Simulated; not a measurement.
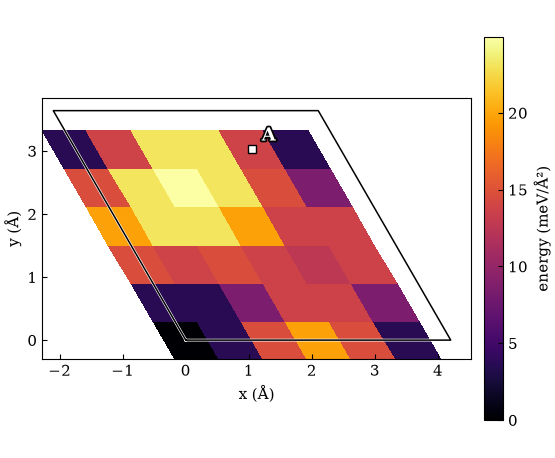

A bilayer of two InP sheets of the honeycomb type (4 atoms in the cell). The upper layer of a bilayer is slid over the lower one; relaxed at each slide: the heights of all atoms; the origin of the map has P4 above In1. Places are given modulo a cell vector. The map is drawn in real space over the plane of the slide. The scan uses a 6 × 6 grid; 10 points were computed and 26 follow by symmetry. Energies are in meV/Å², from the lowest grid point. The relaxed layer distance jumps between some neighbouring points. Method: DFT PBE+D3(BJ), scalar-relativistic, plane waves, PAW. Settings: cutoff 420 eV, k-mesh 9×9×1, gaussian smearing 0.05 eV, no spin polarisation.

In the figure: one coloured cell a grid point, the outline of one cell of the plane, the point A.

Is A at rest? If not, where is it pushed?

Answer. A, at (4/6, 5/6) of the cell vectors, is not a stationary point. The computed force is 0.4 eV/Å in the plane, pointing up and right in the picture (components 0.34 and 0.20 eV/Å, for the cell of 15.30 Å², or 26 meV/Å² for each Å).

PAW datasets: the set soft_1.

Run time: the run behind this (4 atoms in its input) took 20 min on one thread of Arm Neoverse V1. Command: `dft run input.yaml --threads 1 --pin off --max-ram 3072MiB --backend cpu --events-out ev --progress --plain --runs-dir out`. The host was shared, so the time is rough. The program was a development build.
